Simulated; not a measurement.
Geometry relaxation of SiN3H7 (part 1 of 2)

System: SiN3H7.
Method: RKS B3LYP/def2-SVP.

The input holds or restrains some coordinates. It belongs to a series of runs on one base structure; here: pulled along the bonds that form and break, towards end B. Figures and captions count atoms from 1; the log counts them from 0 in places.

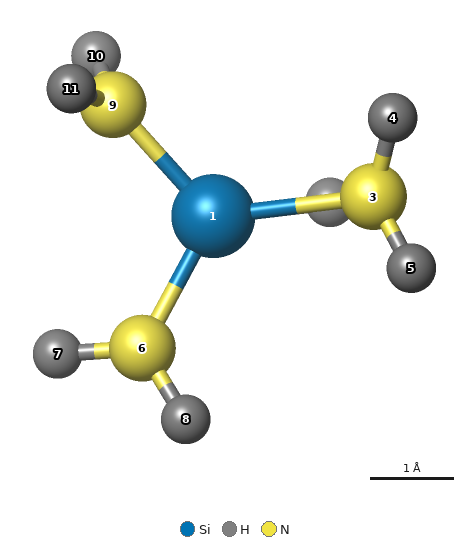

Figure 1. The starting structure (ball-and-stick view, seen on its broad side; atoms are numbered from 1 in the order of the input). Bond lengths as drawn: H–N 1.06 Å, H–Si 1.66 Å and N–Si 1.82 to 2.02 Å.

Summary

```tsv
quantity	value
outcome	converged under the restraints of the input
total energy	−12457.0974 eV
mean-field energy	−12457.0974 eV
largest force (length of the vector) at the end, held atoms and coordinates included	0.689 eV/Å
hardware	2 threads of Arm Neoverse V1, 24 GiB of memory available, shared host
wall time	34 s (CPU time 66 s)
peak memory	0.19 GiB
```

Input file
```yaml
crystal:
  periodic: [false, false, false]
  atoms:
    - { symbol: Si, position_ang: [0.0, 0.0, 0.0] }
    - { symbol: H, position_ang: [0.8198, 0.0, 1.4434] }
    - { symbol: "N", position_ang: [1.9526, 0.0, 0.5176] }
    - { symbol: H, position_ang: [2.4509, -0.918, 0.3369] }
    - { symbol: H, position_ang: [2.4539, 0.918, 0.3453] }
    - { symbol: "N", position_ang: [-0.8572, 1.4851, -0.6061] }
    - { symbol: H, position_ang: [-1.8773, 1.43, -0.8888] }
    - { symbol: H, position_ang: [-0.3367, 2.4058, -0.6766] }
    - { symbol: "N", position_ang: [-0.8572, -1.4851, -0.6061] }
    - { symbol: H, position_ang: [-1.3922, -2.1014, 0.0704] }
    - { symbol: H, position_ang: [-0.8219, -1.7344, -1.6357] }
basis:
  gaussian: { orbitals: def2-SVP }
hamiltonian:
  xc: b3lyp
relax:
  f_tol: 0.15
  max_steps: 25
  restrain:
    - { distance: [1, 2], at: 1.06, k: 30.0 }
    - { distance: [0, 1], at: 2.66, k: 30.0 }
    - { distance: [0, 2], at: 3.02, k: 30.0 }
output:
  orbitals: {}
```

Launched with:
```bash
dft run input.yaml --threads 2 --pin off --max-ram 3072MiB --backend cpu --events-out ev --progress --plain --runs-dir out
```

Log
```
The last accepted step is kept in [file] (removed where the run ends without a failure and the disk answers)
Engine: dft, aarch64-unknown-linux-gnu
Functional definition: B3LYP
  parameter a0 = 0.2
  parameter ax = 0.72
  parameter ac = 0.81
  exchange = (1 - a0 - ax)*slater_x + ax*b88_x + a0*exact_x
  correlation = (1 - ac)*vwn_rpa_c + ac*lyp_c
1040 factors; integrals over basis functions are off by at most 2.7e-4 eV
mean field evaluation 1: about -12438.2241 eV, gradient 8.8e1 eV
mean field evaluation 2: about -12411.3714 eV, gradient 1.3e2 eV
mean field evaluation 4: about -12453.4910 eV, gradient 1.3e1 eV
mean field evaluation 8: about -12453.9106 eV, gradient 6.1e-1 eV
mean field evaluation 16: about -12453.9115 eV, gradient 2.0e-5 eV
mean field -12453.91151757 eV, -457.6728067061 hartree, gradient 2.0e-5 eV, S^2 0.000000; 0 other end points of the search recorded, 0 dependent functions left out
the calculation of the forces begins
reference -12453.91177788 eV, -457.6728162726 hartree; 21, 21 occupied and 74, 74 virtual orbitals, 1040 factors
relax step   1: F+E_penalty+E_count = -12453.91151757 eV  Δ(F+E_penalty+E_count) = +0.000e0 eV  max|allowed force component| = 3.050e0 eV/Å  E_restraint = 32.43598318 eV  max|allowed force component, restraints' pulls added| = 4.551e1 eV/Å  Δτ_max = 0.0000 Å  (28 SCF iters, accepted)
  distance H 1 - N 2 = 1.4630 Å
  distance Si 0 - H 1 = 1.6600 Å
  distance Si 0 - N 2 = 2.0200 Å
these checks for a lower state are left out or cut short: starts, cluster_reference, orbital_swaps, neighbouring_geometries, increment
1040 factors; integrals over basis functions are off by at most 3.3e-4 eV
mean field -12453.25751126 eV, -457.6487724178 hartree, gradient 4.0e-5 eV, S^2 0.000000; 0 other end points of the search recorded, 0 dependent functions left out
[... from here on the field's lines of each further geometry are left out, up to the last ...]
relax step   2: F+E_penalty+E_count = -12453.25751126 eV  Δ(F+E_penalty+E_count) = +6.540e-1 eV  max|allowed force component| = 5.664e0 eV/Å  E_restraint = 17.84876792 eV  max|allowed force component, restraints' pulls added| = 3.275e1 eV/Å  Δτ_max = 0.1943 Å  (35 SCF iters, accepted)
relax step   3: F+E_penalty+E_count = -12452.79471015 eV  Δ(F+E_penalty+E_count) = +4.628e-1 eV  max|allowed force component| = 6.511e0 eV/Å  E_restraint = 7.31009450 eV  max|allowed force component, restraints' pulls added| = 2.016e1 eV/Å  Δτ_max = 0.1925 Å  (37 SCF iters, accepted)
relax step   4: F+E_penalty+E_count = -12453.45849445 eV  Δ(F+E_penalty+E_count) = -6.638e-1 eV  max|allowed force component| = 6.516e0 eV/Å  E_restraint = 1.28860967 eV  max|allowed force component, restraints' pulls added| = 8.602e0 eV/Å  Δτ_max = 0.1950 Å  (31 SCF iters, accepted)
relax step   5: F+E_penalty+E_count = -12454.90123781 eV  Δ(F+E_penalty+E_count) = -1.443e0 eV  max|allowed force component| = 4.160e0 eV/Å  E_restraint = 0.03081408 eV  max|allowed force component, restraints' pulls added| = 3.979e0 eV/Å  Δτ_max = 0.1945 Å  (30 SCF iters, accepted)
relax step   6: F+E_penalty+E_count = -12455.85826318 eV  Δ(F+E_penalty+E_count) = -9.570e-1 eV  max|allowed force component| = 1.687e0 eV/Å  E_restraint = 0.04912736 eV  max|allowed force component, restraints' pulls added| = 1.687e0 eV/Å  Δτ_max = 0.1946 Å  (30 SCF iters, accepted)
relax step   7: F+E_penalty+E_count = -12456.42664604 eV  Δ(F+E_penalty+E_count) = -5.684e-1 eV  max|allowed force component| = 1.941e0 eV/Å  E_restraint = 0.07161409 eV  max|allowed force component, restraints' pulls added| = 1.944e0 eV/Å  Δτ_max = 0.1946 Å  (27 SCF iters, accepted)
relax step   8: F+E_penalty+E_count = -12456.63492885 eV  Δ(F+E_penalty+E_count) = -2.083e-1 eV  max|allowed force component| = 1.025e0 eV/Å  E_restraint = 0.00676897 eV  max|allowed force component, restraints' pulls added| = 9.111e-1 eV/Å  Δτ_max = 0.1948 Å  (29 SCF iters, accepted)
relax step   9: F+E_penalty+E_count = -12456.80848286 eV  Δ(F+E_penalty+E_count) = -1.736e-1 eV  max|allowed force component| = 1.240e0 eV/Å  E_restraint = 0.03283725 eV  max|allowed force component, restraints' pulls added| = 1.240e0 eV/Å  Δτ_max = 0.1950 Å  (28 SCF iters, accepted)
relax step  10: F+E_penalty+E_count = -12456.88257381 eV  Δ(F+E_penalty+E_count) = -7.409e-2 eV  max|allowed force component| = 9.173e-1 eV/Å  E_restraint = 0.02023894 eV  max|allowed force component, restraints' pulls added| = 9.173e-1 eV/Å  Δτ_max = 0.2000 Å  (28 SCF iters, accepted)
relax step  11: F+E_penalty+E_count = -12456.95602167 eV  Δ(F+E_penalty+E_count) = -7.345e-2 eV  max|allowed force component| = 9.603e-1 eV/Å  E_restraint = 0.01118042 eV  max|allowed force component, restraints' pulls added| = 9.603e-1 eV/Å  Δτ_max = 0.1948 Å  (28 SCF iters, accepted)
relax step  12: F+E_penalty+E_count = -12456.99447433 eV  Δ(F+E_penalty+E_count) = -3.845e-2 eV  max|allowed force component| = 7.566e-1 eV/Å  E_restraint = 0.00761322 eV  max|allowed force component, restraints' pulls added| = 7.566e-1 eV/Å  Δτ_max = 0.1999 Å  (27 SCF iters, accepted)
relax step  13: F+E_penalty+E_count = -12457.05436963 eV  Δ(F+E_penalty+E_count) = -5.990e-2 eV  max|allowed force component| = 6.051e-1 eV/Å  E_restraint = 0.00800616 eV  max|allowed force component, restraints' pulls added| = 4.192e-1 eV/Å  Δτ_max = 0.2000 Å  (28 SCF iters, accepted)
relax step  14: F+E_penalty+E_count = -12457.07535563 eV  Δ(F+E_penalty+E_count) = -2.099e-2 eV  max|allowed force component| = 6.281e-1 eV/Å  E_restraint = 0.00915006 eV  max|allowed force component, restraints' pulls added| = 5.860e-1 eV/Å  Δτ_max = 0.2000 Å  (28 SCF iters, accepted)
relax step  15: F+E_penalty+E_count = -12457.08312087 eV  Δ(F+E_penalty+E_count) = -7.765e-3 eV  max|allowed force component| = 5.470e-1 eV/Å  E_restraint = 0.00816754 eV  max|allowed force component, restraints' pulls added| = 1.712e-1 eV/Å  Δτ_max = 0.1709 Å  (28 SCF iters, accepted)
relax step  16: F+E_penalty+E_count = -12457.07049491 eV  Δ(F+E_penalty+E_count) = +1.263e-2 eV  max|allowed force component| = 5.853e-1 eV/Å  E_restraint = 0.00802324 eV  max|allowed force component, restraints' pulls added| = 2.412e-1 eV/Å  Δτ_max = 0.1757 Å  (28 SCF iters, rejected (line search))
the calculation of the forces begins
reference -12457.09735980 eV, -457.7898842488 hartree; 21, 21 occupied and 74, 74 virtual orbitals, 1040 factors
relax step  17: F+E_penalty+E_count = -12457.09710289 eV  Δ(F+E_penalty+E_count) = -1.398e-2 eV  max|allowed force component| = 5.612e-1 eV/Å  E_restraint = 0.00804047 eV  max|allowed force component, restraints' pulls added| = 3.043e-2 eV/Å  Δτ_max = 0.0745 Å  (28 SCF iters, accepted)
  distance H 1 - N 2 = 1.0380 Å
  distance Si 0 - H 1 = 2.6632 Å
  distance Si 0 - N 2 = 3.0264 Å
```

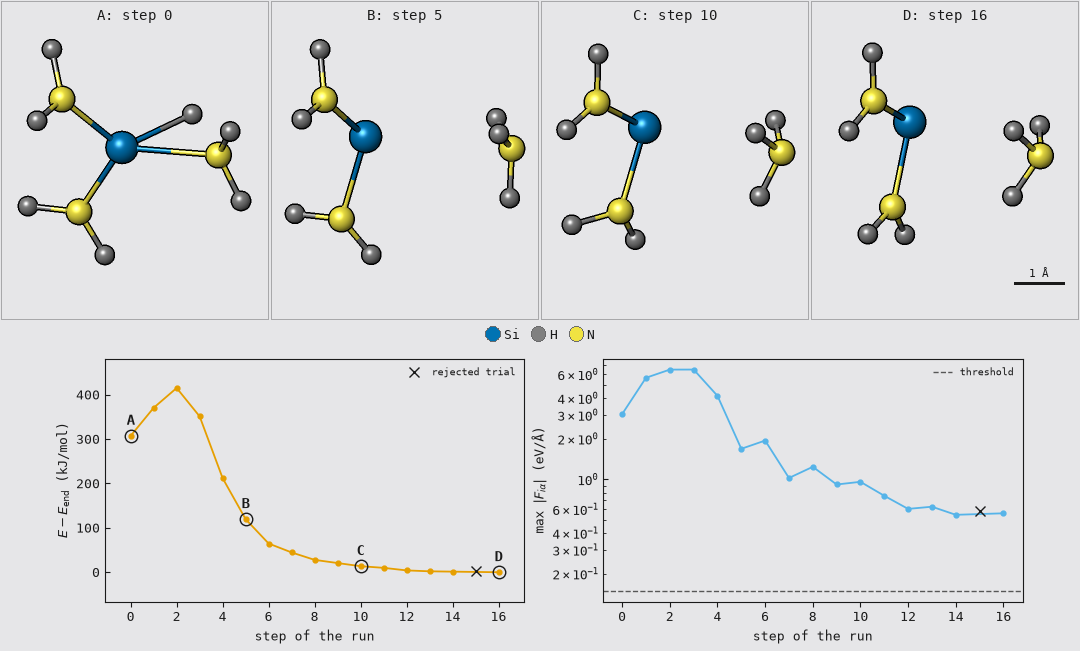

Figure 2. Frames of the restrained relaxation (ball-and-stick view, seen at a tilt) above the curves, on which the letters mark them (the first geometry is step 0 here and step 1 in the log).

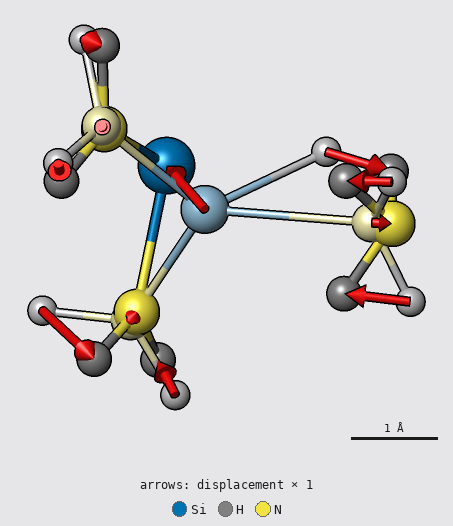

Figure 3. Start (faint) and end (solid) with the displacements as red arrows, at true length (ball-and-stick view, seen at a tilt). The two geometries are laid on each other by the best rigid fit. The largest move after the best rigid fit is that of H7, 1.35 Å. By element the largest moves are H 1.35 Å, Si 1.03 Å, N 0.24 Å. Among the contacts that change: Si1–N3 2.020 → 3.026 Å, Si1–H2 1.660 → 2.663 Å, H2–N3 1.463 → 1.038 Å, Si1–N6 1.819 → 1.741 Å. New bonds form: H2–N3 (1.46 → 1.04 Å). Bonds break: Si1–H2 (1.66 → 2.66 Å), Si1–N3 (2.02 → 3.03 Å). Among the angles that change: H4–N3–H5 120.0° → 105.8°, N6–Si1–N9 109.5° → 99.9°, H10–N9–H11 120.0° → 111.7°. After 16 geometry steps the energy has fallen by 307.4 kJ/mol. The largest force component goes from 3 to 0.56 eV/Å. The line search rejected the trial step at point 15 (counted from 0) and went back. (Atoms are counted from 1 in the order of the input.)

```
1040 factors; integrals over basis functions are off by at most 6.7e-4 eV
mean field -12457.09710289 eV, -457.7898748074 hartree, gradient 8.7e-6 eV, S^2 0.000000; 1 other end points of the search recorded, 0 dependent functions left out
the calculation of the forces begins
reference -12457.09735980 eV, -457.7898842488 hartree; 21, 21 occupied and 74, 74 virtual orbitals, 1040 factors
Total energy: -12457.09735980 eV, -457.7898842488 hartree
Atom 0 at    -0.852939     0.043531     0.575659 Å, force    -0.307575    -0.008713    -0.034062 eV/Å
Atom 1 at     1.641469     0.080319     1.507861 Å, force     0.433710    -0.036559    -0.533897 eV/Å
Atom 2 at     2.173135     0.022180     0.618268 Å, force    -0.157649     0.041356     0.561234 eV/Å
Atom 3 at     1.907880    -0.869728     0.198470 Å, force    -0.009117     0.003050    -0.005194 eV/Å
Atom 4 at     1.771032     0.742522     0.016492 Å, force     0.030430    -0.004539     0.010651 eV/Å
Atom 5 at    -0.759389     1.332880    -0.591230 Å, force     0.008183    -0.015642     0.019609 eV/Å
Atom 6 at    -0.746554     1.257438    -1.606584 Å, force    -0.009389     0.016117    -0.004124 eV/Å
Atom 7 at    -0.772986     2.301428    -0.286640 Å, force     0.001687     0.005744    -0.023196 eV/Å
Atom 8 at    -0.903204    -1.324852    -0.495884 Å, force    -0.001789     0.010900     0.026412 eV/Å
Atom 9 at    -1.023437    -2.261279    -0.121857 Å, force     0.007685    -0.001620    -0.023023 eV/Å
Atom 10 at    -0.900307    -1.324440    -1.514257 Å, force     0.003824    -0.010094     0.005591 eV/Å
Dipole moment:    -0.291500    -0.052319    -0.495028 e Å
```

Trajectory as extended XYZ (Å, eV, eV/Å), 17 frames, from step=1 to step=17
```
11
Properties=species:S:1:pos:R:3:forces:R:3 step=1 energy=-12453.91152
Si    0.0000    0.0000    0.0000   -1.6980  -0.3554   3.0499
H     0.8198    0.0000    1.4434   -2.5279  -0.1910   0.1604
N     1.9526    0.0000    0.5176    0.6895   0.2761  -2.3823
H     2.4509   -0.9180    0.3369    0.1526   1.3693  -0.1767
H     2.4539    0.9180    0.3453    0.2861  -1.3667  -0.1103
N    -0.8572    1.4851   -0.6061    1.1547  -0.3588  -0.5190
H    -1.8773    1.4300   -0.8888    1.8632   0.2869   0.2485
H    -0.3367    2.4058   -0.6766   -1.3241  -1.3492  -0.0241
N    -0.8572   -1.4851   -0.6061    0.7732   0.8265  -0.5830
H    -1.3922   -2.1014    0.0704    1.0932   0.9082  -1.3639
H    -0.8219   -1.7344   -1.6357   -0.4625  -0.0458   1.7006
11
Properties=species:S:1:pos:R:3:forces:R:3 step=2 energy=-12453.25751
Si   -0.1652   -0.0007   -0.1022    0.3758  -0.2628   5.6637
H     0.9254   -0.0013    1.5119   -0.3813  -0.1128  -1.7431
N     2.0102    0.0013    0.5820   -1.5820   0.1412  -0.9957
H     2.4569   -0.9123    0.3347    0.4968   0.9656   0.1154
H     2.4612    0.9130    0.3435    0.6508  -0.8975   0.1583
N    -0.8644    1.4952   -0.6187    0.1569   0.2223  -1.3930
H    -1.8699    1.4351   -0.8895    1.0811   0.6022  -0.0768
H    -0.3426    2.4000   -0.6766   -1.0217  -0.9669  -0.0509
N    -0.8645   -1.4948   -0.6178   -0.0372   0.1224  -1.4260
H    -1.3866   -2.0977    0.0629    0.8651   0.6696  -1.1063
H    -0.8258   -1.7376   -1.6298   -0.6044  -0.4833   0.8545
11
Properties=species:S:1:pos:R:3:forces:R:3 step=3 energy=-12452.79471
Si   -0.3424   -0.0017   -0.1773    1.6349   0.0324   6.5105
H     1.0647   -0.0015    1.5388    2.7349  -0.0280  -3.2059
N     2.0589    0.0019    0.6684   -1.9827   0.0207   1.1038
H     2.4607   -0.9059    0.3388   -0.0266   1.0538   0.5856
H     2.4662    0.9072    0.3478    0.1067  -0.9542   0.6016
N    -0.8731    1.5022   -0.6377   -0.7341   1.4092  -2.1560
H    -1.8667    1.4432   -0.8928    0.1376   0.9589  -0.4079
H    -0.3484    2.3938   -0.6769   -0.7600  -0.6065  -0.0759
N    -0.8733   -1.5013   -0.6343   -1.0795  -1.4031  -2.0179
H    -1.3808   -2.0939    0.0544    0.6139   0.3871  -0.8790
H    -0.8311   -1.7440   -1.6290   -0.6450  -0.8705  -0.0590
```
